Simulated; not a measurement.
# Molecular dynamics of GeH$_{4}$ (part 1 of 4)

The run: molecular dynamics of GeH$_{4}$. Method and program: RHF/def2-SVP.

It belongs to a series of runs on one base structure; here: dynamics from the highest image of the converged band. Figures and captions count atoms from 1; the log counts them from 0 in places.

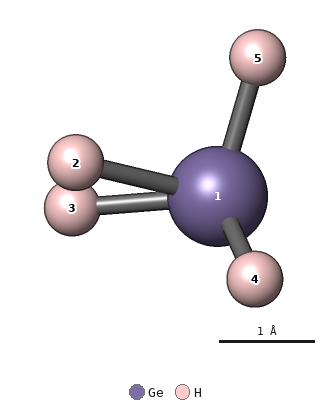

**Figure 1.** The structure as given in the input (ball-and-stick view, seen at a tilt; atoms are numbered from 1 in the order of the input). Sticks mark near contacts. Bond lengths as drawn: Ge–H 1.53 to 1.71 Å.

## Input file
```yaml
crystal:
  periodic: [false, false, false]
  atoms:
    - { symbol: Ge, position_ang: [0.223877, 0.0, -0.409667] }
    - { symbol: H, position_ang: [0.681786, -1.0e-06, 1.238193] }
    - { symbol: H, position_ang: [1.541257, 1.0e-06, 0.43749] }
    - { symbol: H, position_ang: [-0.58551, 1.276499, -0.181658] }
    - { symbol: H, position_ang: [-0.58551, -1.276499, -0.181658] }
basis:
  gaussian: { orbitals: def2-SVP }
hamiltonian:
  xc: hf
md:
  timestep: 0.5
  n_steps: 200
  ensemble: nve
  temperature: 100.0
  initial_velocities: maxwell_boltzmann
  seed: 10569
```

Launched with:
```bash
dft run input.yaml --threads 1 --pin off --max-ram 2048MiB --backend cpu --events-out ev --progress --plain --runs-dir out
```

## Output
```
Engine: dft, aarch64-unknown-linux-gnu
Functional definition: HF
  exchange = exact_x
  correlation = 0
568 factors; integrals over basis functions are off by at most 2.6e-4 eV
mean field evaluation 1: about -56525.8330 eV, gradient 9.2e0 eV
mean field evaluation 2: about -56525.8339 eV, gradient 9.2e0 eV
mean field evaluation 4: about -56526.2624 eV, gradient 1.2e0 eV
mean field evaluation 8: about -56526.2655 eV, gradient 2.3e-3 eV
mean field -56526.26554473 eV, -2077.3019438901 hartree, gradient 8.9e-6 eV, S^2 0.000000; 0 other end points of the search recorded, 0 dependent functions left out
the calculation of the forces begins
reference -56526.26554473 eV, -2077.3019438901 hartree; 18, 18 occupied and 34, 34 virtual orbitals, 568 factors
md step     0: t =     0.00 fs  T =   100.0 K  F+E_penalty+E_count = -56526.26554473 eV  E_kin = 0.038778 eV  conserved = -56526.22676674 eV  (29 SCF iters)
these checks for a lower state are left out or cut short: starts, cluster_reference, orbital_swaps, neighbouring_geometries, increment
568 factors; integrals over basis functions are off by at most 2.6e-4 eV
mean field evaluation 16: about -56526.2645 eV, gradient 1.0e-5 eV
mean field -56526.26449736 eV, -2077.3019053996 hartree, gradient 1.0e-5 eV, S^2 0.000000; 0 other end points of the search recorded, 0 dependent functions left out
the calculation of the forces begins
reference -56526.26449736 eV, -2077.3019053996 hartree; 18, 18 occupied and 34, 34 virtual orbitals, 568 factors
md step     1: t =     0.50 fs  T =    97.3 K  F+E_penalty+E_count = -56526.26449736 eV  E_kin = 0.037738 eV  conserved = -56526.22675955 eV  (22 SCF iters)
[... from here on the SCF iterations and repeated set-up lines of each step are left out, up to the last step ...]
md step     2: t =     1.00 fs  T =    89.4 K  F+E_penalty+E_count = -56526.26139590 eV  E_kin = 0.034667 eV  conserved = -56526.22672932 eV  (22 SCF iters)
md step     3: t =     1.50 fs  T =    77.5 K  F+E_penalty+E_count = -56526.25673265 eV  E_kin = 0.030052 eV  conserved = -56526.22668036 eV  (22 SCF iters)
md step     4: t =     2.00 fs  T =    63.6 K  F+E_penalty+E_count = -56526.25129207 eV  E_kin = 0.024671 eV  conserved = -56526.22662130 eV  (22 SCF iters)
md step     5: t =     2.50 fs  T =    50.2 K  F+E_penalty+E_count = -56526.24601452 eV  E_kin = 0.019451 eV  conserved = -56526.22656336 eV  (23 SCF iters)
md step     6: t =     3.00 fs  T =    39.5 K  F+E_penalty+E_count = -56526.24181666 eV  E_kin = 0.015298 eV  conserved = -56526.22651855 eV  (23 SCF iters)
md step     7: t =     3.50 fs  T =    33.3 K  F+E_penalty+E_count = -56526.23940555 eV  E_kin = 0.012909 eV  conserved = -56526.22649622 eV  (23 SCF iters)
md step     8: t =     4.00 fs  T =    32.6 K  F+E_penalty+E_count = -56526.23913388 eV  E_kin = 0.012633 eV  conserved = -56526.22650057 eV  (23 SCF iters)
md step     9: t =     4.50 fs  T =    37.1 K  F+E_penalty+E_count = -56526.24093436 eV  E_kin = 0.014405 eV  conserved = -56526.22652956 eV  (22 SCF iters)
md step    10: t =     5.00 fs  T =    45.8 K  F+E_penalty+E_count = -56526.24435156 eV  E_kin = 0.017776 eV  conserved = -56526.22657538 eV  (22 SCF iters)
md step    11: t =     5.50 fs  T =    56.8 K  F+E_penalty+E_count = -56526.24866267 eV  E_kin = 0.022036 eV  conserved = -56526.22662655 eV  (22 SCF iters)
md step    12: t =     6.00 fs  T =    68.0 K  F+E_penalty+E_count = -56526.25305533 eV  E_kin = 0.026384 eV  conserved = -56526.22667101 eV  (22 SCF iters)
md step    13: t =     6.50 fs  T =    77.7 K  F+E_penalty+E_count = -56526.25681813 eV  E_kin = 0.030120 eV  conserved = -56526.22669858 eV  (22 SCF iters)
md step    14: t =     7.00 fs  T =    84.6 K  F+E_penalty+E_count = -56526.25950255 eV  E_kin = 0.032800 eV  conserved = -56526.22670253 eV  (22 SCF iters)
md step    15: t =     7.50 fs  T =    88.6 K  F+E_penalty+E_count = -56526.26102963 eV  E_kin = 0.034349 eV  conserved = -56526.22668056 eV  (22 SCF iters)
md step    16: t =     8.00 fs  T =    90.5 K  F+E_penalty+E_count = -56526.26173038 eV  E_kin = 0.035096 eV  conserved = -56526.22663397 eV  (22 SCF iters)
md step    17: t =     8.50 fs  T =    92.2 K  F+E_penalty+E_count = -56526.26232836 eV  E_kin = 0.035762 eV  conserved = -56526.22656659 eV  (22 SCF iters)
md step    18: t =     9.00 fs  T =    96.4 K  F+E_penalty+E_count = -56526.26388220 eV  E_kin = 0.037399 eV  conserved = -56526.22648322 eV  (22 SCF iters)
md step    19: t =     9.50 fs  T =   106.6 K  F+E_penalty+E_count = -56526.26771045 eV  E_kin = 0.041322 eV  conserved = -56526.22638874 eV  (22 SCF iters)
md step    20: t =    10.00 fs  T =   126.4 K  F+E_penalty+E_count = -56526.27531765 eV  E_kin = 0.049031 eV  conserved = -56526.22628672 eV  (21 SCF iters)
md step    21: t =    10.50 fs  T =   160.3 K  F+E_penalty+E_count = -56526.28833619 eV  E_kin = 0.062156 eV  conserved = -56526.22618042 eV  (21 SCF iters)
md step    22: t =    11.00 fs  T =   212.5 K  F+E_penalty+E_count = -56526.30848085 eV  E_kin = 0.082406 eV  conserved = -56526.22607482 eV  (21 SCF iters)
md step    23: t =    11.50 fs  T =   287.6 K  F+E_penalty+E_count = -56526.33748923 eV  E_kin = 0.111511 eV  conserved = -56526.22597832 eV  (21 SCF iters)
md step    24: t =    12.00 fs  T =   389.6 K  F+E_penalty+E_count = -56526.37699289 eV  E_kin = 0.151076 eV  conserved = -56526.22591664 eV  (21 SCF iters)
md step    25: t =    12.50 fs  T =   521.5 K  F+E_penalty+E_count = -56526.42817169 eV  E_kin = 0.202226 eV  conserved = -56526.22594583 eV  (21 SCF iters)
md step    26: t =    13.00 fs  T =   682.9 K  F+E_penalty+E_count = -56526.49097894 eV  E_kin = 0.264804 eV  conserved = -56526.22617471 eV  (29 SCF iters)
md step    27: t =    13.50 fs  T =   866.2 K  F+E_penalty+E_count = -56526.56265756 eV  E_kin = 0.335884 eV  conserved = -56526.22677354 eV  (21 SCF iters)
md step    28: t =    14.00 fs  T =  1051.1 K  F+E_penalty+E_count = -56526.63551939 eV  E_kin = 0.407607 eV  conserved = -56526.22791288 eV  (29 SCF iters)
md step    29: t =    14.50 fs  T =  1200.7 K  F+E_penalty+E_count = -56526.69510335 eV  E_kin = 0.465594 eV  conserved = -56526.22950948 eV  (29 SCF iters)
md step    30: t =    15.00 fs  T =  1268.5 K  F+E_penalty+E_count = -56526.72261467 eV  E_kin = 0.491890 eV  conserved = -56526.23072492 eV  (28 SCF iters)
md step    31: t =    15.50 fs  T =  1234.0 K  F+E_penalty+E_count = -56526.70832592 eV  E_kin = 0.478519 eV  conserved = -56526.22980711 eV  (28 SCF iters)
md step    32: t =    16.00 fs  T =  1158.7 K  F+E_penalty+E_count = -56526.67535010 eV  E_kin = 0.449317 eV  conserved = -56526.22603349 eV  (28 SCF iters)
md step    33: t =    16.50 fs  T =  1188.2 K  F+E_penalty+E_count = -56526.68377246 eV  E_kin = 0.460761 eV  conserved = -56526.22301156 eV  (28 SCF iters)
md step    34: t =    17.00 fs  T =  1422.4 K  F+E_penalty+E_count = -56526.77676047 eV  E_kin = 0.551589 eV  conserved = -56526.22517155 eV  (28 SCF iters)
md step    35: t =    17.50 fs  T =  1785.9 K  F+E_penalty+E_count = -56526.92254144 eV  E_kin = 0.692553 eV  conserved = -56526.22998871 eV  (28 SCF iters)
md step    36: t =    18.00 fs  T =  2103.5 K  F+E_penalty+E_count = -56527.04809526 eV  E_kin = 0.815693 eV  conserved = -56526.23240189 eV  (28 SCF iters)
md step    37: t =    18.50 fs  T =  2266.6 K  F+E_penalty+E_count = -56527.11064202 eV  E_kin = 0.878946 eV  conserved = -56526.23169573 eV  (27 SCF iters)
md step    38: t =    19.00 fs  T =  2280.8 K  F+E_penalty+E_count = -56527.11413302 eV  E_kin = 0.884461 eV  conserved = -56526.22967186 eV  (28 SCF iters)
md step    39: t =    19.50 fs  T =  2213.1 K  F+E_penalty+E_count = -56527.08591343 eV  E_kin = 0.858215 eV  conserved = -56526.22769822 eV  (28 SCF iters)
md step    40: t =    20.00 fs  T =  2138.1 K  F+E_penalty+E_count = -56527.05538239 eV  E_kin = 0.829121 eV  conserved = -56526.22626119 eV  (28 SCF iters)
md step    41: t =    20.50 fs  T =  2113.2 K  F+E_penalty+E_count = -56527.04491686 eV  E_kin = 0.819475 eV  conserved = -56526.22544220 eV  (29 SCF iters)
md step    42: t =    21.00 fs  T =  2171.8 K  F+E_penalty+E_count = -56527.06747781 eV  E_kin = 0.842187 eV  conserved = -56526.22529067 eV  (29 SCF iters)
md step    43: t =    21.50 fs  T =  2319.3 K  F+E_penalty+E_count = -56527.12534674 eV  E_kin = 0.899366 eV  conserved = -56526.22598092 eV  (28 SCF iters)
md step    44: t =    22.00 fs  T =  2526.5 K  F+E_penalty+E_count = -56527.20752480 eV  E_kin = 0.979732 eV  conserved = -56526.22779328 eV  (28 SCF iters)
md step    45: t =    22.50 fs  T =  2722.0 K  F+E_penalty+E_count = -56527.28634129 eV  E_kin = 1.055544 eV  conserved = -56526.23079726 eV  (29 SCF iters)
md step    46: t =    23.00 fs  T =  2797.4 K  F+E_penalty+E_count = -56527.31871465 eV  E_kin = 1.084769 eV  conserved = -56526.23394520 eV  (28 SCF iters)
md step    47: t =    23.50 fs  T =  2660.3 K  F+E_penalty+E_count = -56527.26556821 eV  E_kin = 1.031597 eV  conserved = -56526.23397090 eV  (30 SCF iters)
md step    48: t =    24.00 fs  T =  2354.0 K  F+E_penalty+E_count = -56527.14057347 eV  E_kin = 0.912823 eV  conserved = -56526.22775020 eV  (29 SCF iters)
md step    49: t =    24.50 fs  T =  2121.5 K  F+E_penalty+E_count = -56527.04367162 eV  E_kin = 0.822674 eV  conserved = -56526.22099802 eV  (28 SCF iters)
md step    50: t =    25.00 fs  T =  2182.2 K  F+E_penalty+E_count = -56527.07040905 eV  E_kin = 0.846230 eV  conserved = -56526.22417943 eV  (30 SCF iters)
md step    51: t =    25.50 fs  T =  2435.4 K  F+E_penalty+E_count = -56527.17651201 eV  E_kin = 0.944413 eV  conserved = -56526.23209882 eV  (29 SCF iters)
md step    52: t =    26.00 fs  T =  2602.3 K  F+E_penalty+E_count = -56527.24378755 eV  E_kin = 1.009132 eV  conserved = -56526.23465531 eV  (29 SCF iters)
md step    53: t =    26.50 fs  T =  2551.2 K  F+E_penalty+E_count = -56527.22152686 eV  E_kin = 0.989321 eV  conserved = -56526.23220571 eV  (29 SCF iters)
md step    54: t =    27.00 fs  T =  2340.6 K  F+E_penalty+E_count = -56527.13630094 eV  E_kin = 0.907625 eV  conserved = -56526.22867622 eV  (29 SCF iters)
md step    55: t =    27.50 fs  T =  2094.4 K  F+E_penalty+E_count = -56527.03820627 eV  E_kin = 0.812170 eV  conserved = -56526.22603644 eV  (29 SCF iters)
md step    56: t =    28.00 fs  T =  1916.4 K  F+E_penalty+E_count = -56526.96778874 eV  E_kin = 0.743157 eV  conserved = -56526.22463158 eV  (29 SCF iters)
md step    57: t =    28.50 fs  T =  1864.9 K  F+E_penalty+E_count = -56526.94750491 eV  E_kin = 0.723152 eV  conserved = -56526.22435283 eV  (29 SCF iters)
md step    58: t =    29.00 fs  T =  1951.2 K  F+E_penalty+E_count = -56526.98182697 eV  E_kin = 0.756641 eV  conserved = -56526.22518604 eV  (30 SCF iters)
md step    59: t =    29.50 fs  T =  2140.2 K  F+E_penalty+E_count = -56527.05721320 eV  E_kin = 0.829922 eV  conserved = -56526.22729166 eV  (30 SCF iters)
md step    60: t =    30.00 fs  T =  2346.5 K  F+E_penalty+E_count = -56527.14060387 eV  E_kin = 0.909928 eV  conserved = -56526.23067634 eV  (30 SCF iters)
md step    61: t =    30.50 fs  T =  2444.2 K  F+E_penalty+E_count = -56527.18199668 eV  E_kin = 0.947804 eV  conserved = -56526.23419269 eV  (30 SCF iters)
md step    62: t =    31.00 fs  T =  2325.5 K  F+E_penalty+E_count = -56527.13605144 eV  E_kin = 0.901781 eV  conserved = -56526.23427039 eV  (30 SCF iters)
md step    63: t =    31.50 fs  T =  2032.7 K  F+E_penalty+E_count = -56527.01574295 eV  E_kin = 0.788257 eV  conserved = -56526.22748563 eV  (30 SCF iters)
md step    64: t =    32.00 fs  T =  1827.3 K  F+E_penalty+E_count = -56526.92891033 eV  E_kin = 0.708586 eV  conserved = -56526.22032396 eV  (30 SCF iters)
md step    65: t =    32.50 fs  T =  1939.4 K  F+E_penalty+E_count = -56526.97617952 eV  E_kin = 0.752041 eV  conserved = -56526.22413830 eV  (30 SCF iters)
md step    66: t =    33.00 fs  T =  2249.9 K  F+E_penalty+E_count = -56527.10497648 eV  E_kin = 0.872454 eV  conserved = -56526.23252244 eV  (30 SCF iters)
md step    67: t =    33.50 fs  T =  2463.2 K  F+E_penalty+E_count = -56527.19000896 eV  E_kin = 0.955196 eV  conserved = -56526.23481297 eV  (30 SCF iters)
md step    68: t =    34.00 fs  T =  2453.7 K  F+E_penalty+E_count = -56527.18349007 eV  E_kin = 0.951495 eV  conserved = -56526.23199499 eV  (32 SCF iters)
md step    69: t =    34.50 fs  T =  2292.8 K  F+E_penalty+E_count = -56527.11741938 eV  E_kin = 0.889099 eV  conserved = -56526.22832059 eV  (30 SCF iters)
md step    70: t =    35.00 fs  T =  2111.3 K  F+E_penalty+E_count = -56527.04444923 eV  E_kin = 0.818707 eV  conserved = -56526.22574199 eV  (30 SCF iters)
md step    71: t =    35.50 fs  T =  2011.5 K  F+E_penalty+E_count = -56527.00454524 eV  E_kin = 0.780031 eV  conserved = -56526.22451391 eV  (30 SCF iters)
md step    72: t =    36.00 fs  T =  2045.0 K  F+E_penalty+E_count = -56527.01750142 eV  E_kin = 0.793006 eV  conserved = -56526.22449532 eV  (22 SCF iters)
md step    73: t =    36.50 fs  T =  2212.6 K  F+E_penalty+E_count = -56527.08366127 eV  E_kin = 0.857998 eV  conserved = -56526.22566308 eV  (23 SCF iters)
md step    74: t =    37.00 fs  T =  2465.4 K  F+E_penalty+E_count = -56527.18417615 eV  E_kin = 0.956020 eV  conserved = -56526.22815642 eV  (24 SCF iters)
md step    75: t =    37.50 fs  T =  2703.3 K  F+E_penalty+E_count = -56527.28012661 eV  E_kin = 1.048287 eV  conserved = -56526.23183948 eV  (22 SCF iters)
md step    76: t =    38.00 fs  T =  2791.8 K  F+E_penalty+E_count = -56527.31773263 eV  E_kin = 1.082599 eV  conserved = -56526.23513380 eV  (22 SCF iters)
md step    77: t =    38.50 fs  T =  2636.9 K  F+E_penalty+E_count = -56527.25651292 eV  E_kin = 1.022538 eV  conserved = -56526.23397531 eV  (22 SCF iters)
md step    78: t =    39.00 fs  T =  2326.1 K  F+E_penalty+E_count = -56527.12801327 eV  E_kin = 0.902005 eV  conserved = -56526.22600787 eV  (24 SCF iters)
md step    79: t =    39.50 fs  T =  2150.1 K  F+E_penalty+E_count = -56527.05414085 eV  E_kin = 0.833784 eV  conserved = -56526.22035724 eV  (23 SCF iters)
md step    80: t =    40.00 fs  T =  2287.7 K  F+E_penalty+E_count = -56527.11340151 eV  E_kin = 0.887142 eV  conserved = -56526.22625913 eV  (22 SCF iters)
md step    81: t =    40.50 fs  T =  2552.8 K  F+E_penalty+E_count = -56527.22386971 eV  E_kin = 0.989927 eV  conserved = -56526.23394302 eV  (22 SCF iters)
md step    82: t =    41.00 fs  T =  2662.6 K  F+E_penalty+E_count = -56527.26726533 eV  E_kin = 1.032502 eV  conserved = -56526.23476368 eV  (23 SCF iters)
md step    83: t =    41.50 fs  T =  2542.2 K  F+E_penalty+E_count = -56527.21715933 eV  E_kin = 0.985812 eV  conserved = -56526.23134716 eV  (22 SCF iters)
md step    84: t =    42.00 fs  T =  2291.5 K  F+E_penalty+E_count = -56527.11629105 eV  E_kin = 0.888607 eV  conserved = -56526.22768453 eV  (21 SCF iters)
md step    85: t =    42.50 fs  T =  2045.3 K  F+E_penalty+E_count = -56527.01838764 eV  E_kin = 0.793117 eV  conserved = -56526.22527023 eV  (22 SCF iters)
md step    86: t =    43.00 fs  T =  1900.6 K  F+E_penalty+E_count = -56526.96121896 eV  E_kin = 0.737007 eV  conserved = -56526.22421230 eV  (22 SCF iters)
md step    87: t =    43.50 fs  T =  1901.9 K  F+E_penalty+E_count = -56526.96188680 eV  E_kin = 0.737515 eV  conserved = -56526.22437165 eV  (22 SCF iters)
md step    88: t =    44.00 fs  T =  2042.4 K  F+E_penalty+E_count = -56527.01776556 eV  E_kin = 0.791987 eV  conserved = -56526.22577833 eV  (24 SCF iters)
md step    89: t =    44.50 fs  T =  2263.3 K  F+E_penalty+E_count = -56527.10622176 eV  E_kin = 0.877650 eV  conserved = -56526.22857159 eV  (24 SCF iters)
md step    90: t =    45.00 fs  T =  2454.3 K  F+E_penalty+E_count = -56527.18413743 eV  E_kin = 0.951732 eV  conserved = -56526.23240589 eV  (24 SCF iters)
md step    91: t =    45.50 fs  T =  2480.0 K  F+E_penalty+E_count = -56527.19680913 eV  E_kin = 0.961687 eV  conserved = -56526.23512249 eV  (23 SCF iters)
md step    92: t =    46.00 fs  T =  2274.7 K  F+E_penalty+E_count = -56527.11439826 eV  E_kin = 0.882099 eV  conserved = -56526.23229906 eV  (24 SCF iters)
md step    93: t =    46.50 fs  T =  1982.5 K  F+E_penalty+E_count = -56526.99236757 eV  E_kin = 0.768760 eV  conserved = -56526.22360792 eV  (24 SCF iters)
md step    94: t =    47.00 fs  T =  1904.5 K  F+E_penalty+E_count = -56526.95914560 eV  E_kin = 0.738531 eV  conserved = -56526.22061432 eV  (22 SCF iters)
md step    95: t =    47.50 fs  T =  2134.0 K  F+E_penalty+E_count = -56527.05589704 eV  E_kin = 0.827504 eV  conserved = -56526.22839316 eV  (23 SCF iters)
md step    96: t =    48.00 fs  T =  2419.4 K  F+E_penalty+E_count = -56527.17294349 eV  E_kin = 0.938206 eV  conserved = -56526.23473708 eV  (29 SCF iters)
md step    97: t =    48.50 fs  T =  2511.0 K  F+E_penalty+E_count = -56527.20781035 eV  E_kin = 0.973706 eV  conserved = -56526.23410450 eV  (23 SCF iters)
md step    98: t =    49.00 fs  T =  2387.4 K  F+E_penalty+E_count = -56527.15611942 eV  E_kin = 0.925770 eV  conserved = -56526.23034917 eV  (23 SCF iters)
md step    99: t =    49.50 fs  T =  2168.3 K  F+E_penalty+E_count = -56527.06774389 eV  E_kin = 0.840828 eV  conserved = -56526.22691581 eV  (23 SCF iters)
md step   100: t =    50.00 fs  T =  1983.6 K  F+E_penalty+E_count = -56526.99405153 eV  E_kin = 0.769217 eV  conserved = -56526.22483496 eV  (24 SCF iters)
md step   101: t =    50.50 fs  T =  1918.2 K  F+E_penalty+E_count = -56526.96794058 eV  E_kin = 0.743849 eV  conserved = -56526.22409150 eV  (22 SCF iters)
md step   102: t =    51.00 fs  T =  2003.5 K  F+E_penalty+E_count = -56527.00149720 eV  E_kin = 0.776921 eV  conserved = -56526.22457656 eV  (22 SCF iters)
md step   103: t =    51.50 fs  T =  2219.0 K  F+E_penalty+E_count = -56527.08683832 eV  E_kin = 0.860470 eV  conserved = -56526.22636871 eV  (23 SCF iters)
md step   104: t =    52.00 fs  T =  2490.7 K  F+E_penalty+E_count = -56527.19541410 eV  E_kin = 0.965851 eV  conserved = -56526.22956315 eV  (22 SCF iters)
md step   105: t =    52.50 fs  T =  2695.2 K  F+E_penalty+E_count = -56527.27866278 eV  E_kin = 1.045163 eV  conserved = -56526.23350008 eV  (22 SCF iters)
md step   106: t =    53.00 fs  T =  2699.4 K  F+E_penalty+E_count = -56527.28210948 eV  E_kin = 1.046759 eV  conserved = -56526.23535027 eV  (22 SCF iters)
md step   107: t =    53.50 fs  T =  2475.7 K  F+E_penalty+E_count = -56527.19072476 eV  E_kin = 0.960011 eV  conserved = -56526.23071358 eV  (22 SCF iters)
md step   108: t =    54.00 fs  T =  2224.7 K  F+E_penalty+E_count = -56527.08476107 eV  E_kin = 0.862681 eV  conserved = -56526.22207963 eV  (22 SCF iters)
```

Run time: the run behind this (5 atoms in its input) took 2.4 min of wall time on one thread of Arm Neoverse N1, with a peak memory of 0.084 GiB. The host was shared with other jobs. The program was a development build.
